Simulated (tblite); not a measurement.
**BSiH₅S₂: frequency calculation**

System: BSiH₅S₂, SMILES [SiH3]B(S)S.
Method: GFN1-xTB, R-SCC (tblite 0.8.0).

The geometry was optimised with GFN1-xTB.

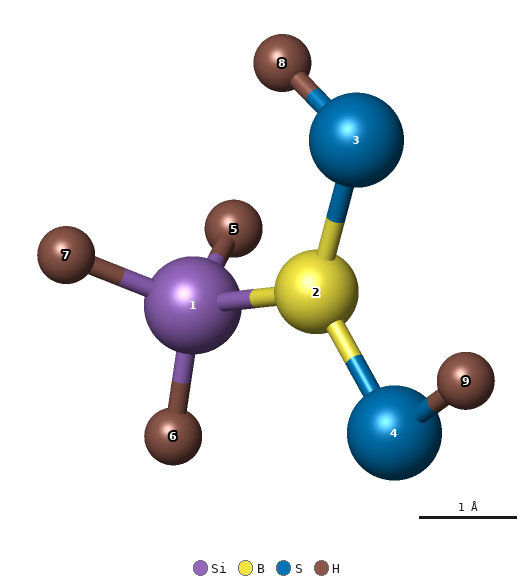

The structure as given in the input (ball-and-stick view, seen at a tilt; atoms are numbered from 1 in the order of the input).

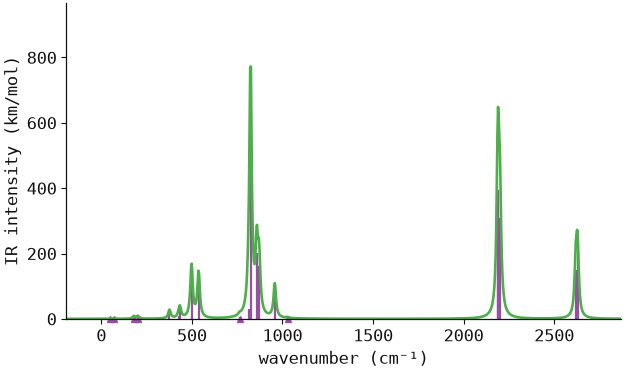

Harmonic infrared spectrum, unscaled: sticks (degenerate modes added up, dark ones marked on the axis) with a Lorentzian envelope of 16 cm⁻¹ full width, scaled to the tallest stick. 21 modes from 46 to 2629 cm⁻¹, none imaginary. The strongest line is at 824 cm⁻¹ (772 km/mol).

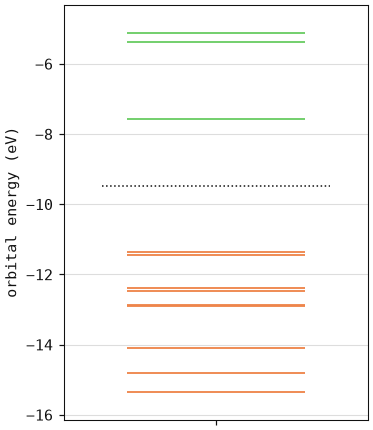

Orbital energies near the frontier; the dotted line parts filled from empty levels, and levels within 0.02 eV of each other stand side by side. Highest filled −11.37 eV, lowest empty −7.57 eV, 3.80 eV apart.

The input and output of the run follow.

## Input file (calc.py)
```python
import json
import numpy as np
from tblite.interface import Calculator
from tblite.interface import symbols_to_numbers
from ase.data import atomic_masses

symbols = list(map(str, np.loadtxt("start.xyz", skiprows=2, usecols=0, dtype=str, ndmin=1)))
numbers = np.array(symbols_to_numbers(symbols))
positions = np.loadtxt("start.xyz", skiprows=2, usecols=(1, 2, 3), ndmin=2) / 0.52917721

calculator = Calculator("GFN1-xTB", numbers, positions, charge=0, uhf=0)
calculator.set("verbosity", 0)
calculator.set("accuracy", 0.1)
sp = calculator.singlepoint()
h = 0.05  # bohr
n = positions.size
H, D = np.zeros((n, n)), np.zeros((n, 3))
for a in range(n):
    g, d = [], []
    for sign in (1, -1):
        x = positions.ravel().copy()
        x[a] += sign * h
        calculator.update(x.reshape(-1, 3))
        y = calculator.singlepoint()
        g.append(y.get('gradient').ravel())
        d.append(y.get('dipole'))
    H[a], D[a] = (g[0] - g[1]) / (2 * h), (d[0] - d[1]) / (2 * h)
mass = np.repeat(atomic_masses[numbers], 3)
H = (H + H.T) / 2 / np.sqrt(np.outer(mass, mass))
# project out translations and rotations
com = positions - atomic_masses[numbers] @ positions / atomic_masses[numbers].sum()
T = [np.tile(v, len(numbers)) for v in np.eye(3)] + [np.cross(com, v).ravel() for v in np.eye(3)]
U, sv, _ = np.linalg.svd((np.array(T) * np.sqrt(mass)).T)
Q = U[:, (sv > 1e-3 * sv.max()).sum():]
w, V = np.linalg.eigh(Q.T @ H @ Q)
freq = np.sign(w) * np.sqrt(np.abs(w)) * 5140.487
inten = (((Q @ V).T / np.sqrt(mass)) @ D) ** 2
inten = inten.sum(axis=1) * 974.88
print(f"E = {sp.get('energy'):.8f} Eh, max gradient {np.abs(sp.get('gradient')).max():.2e} Eh/bohr")
print("mode   frequency/cm^-1   IR/(km/mol)")
for i, (v, s) in enumerate(zip(freq, inten), 1):
    print(f"{i:4d} {v:14.2f} {s:14.3f}")
zpe = freq[freq > 0].sum() / 2 / 219474.63
print(f"imaginary modes: {(freq < -10).sum()}, zero-point energy {zpe:.6f} Eh = {zpe * 27.211386:.4f} eV")
out = {k: np.asarray(sp.get(k)).tolist() for k in ("energy", "gradient", "charges", "dipole", "orbital-energies", "orbital-occupations")}
out.update(symbols=symbols, positions=(positions * 0.529177210903).tolist(), frequencies=freq.tolist(), intensities=inten.tolist(), zpe=zpe)
json.dump(out, open("results.json", "w"))
```

## File start.xyz
```
9

Si     0.374707     0.995088    -0.861382
B     -0.244266    -0.284821     0.515677
S     -0.041566    -2.071827     0.347086
S     -1.044633     0.300651     2.007746
H     -0.258580     0.750575    -2.151414
H      0.126758     2.391103    -0.529493
H      1.805209     0.869638    -1.112583
H      0.562612    -2.098361    -0.833336
H     -1.280261    -0.852046     2.617700
```

Command:
```bash
python calc.py
```

## The program's output
```
E = -13.41367669 Eh, max gradient 2.32e-05 Eh/bohr
mode   frequency/cm^-1   IR/(km/mol)
   1          46.13          0.178
   2          68.68          1.130
   3         179.39          7.833
   4         201.47          8.522
   5         376.34         26.176
   6         428.01          9.929
   7         433.83         30.685
   8         497.92        161.510
   9         536.84        140.802
  10         763.32          5.389
  11         812.69         31.504
  12         823.60        772.441
  13         857.98        200.777
  14         870.87        160.518
  15         957.35        103.832
  16        1028.01          2.691
  17        2188.29        395.197
  18        2191.96        165.049
  19        2200.58        307.849
  20        2618.95        150.104
  21        2628.68        209.186
imaginary modes: 0, zero-point energy 0.047183 Eh = 1.2839 eV
```

## Summary

| quantity | value |
| --- | --- |
| outcome | converged |
| total energy | −13.413677 hartree |
| basis functions | 41 |
| largest force | 0.001 eV/Å |
| HOMO | −11.36 eV |
| LUMO | −7.57 eV |
| zero-point energy | 0.047183 hartree |
| dipole moment | 1.66 D |
| wavenumbers, lowest and highest | 46 and 2629 cm⁻¹ |
| hardware | 1 thread of Intel Xeon @ 2.70GHz, 189 GiB of memory available, shared host |
| wall time | 0.57 s |
| peak memory | 0.068 GiB |

Settings chosen away from the usual ones: displacement. These settings are looser than, or depart from, a standard set-up, so the numbers are not reference values for this system.
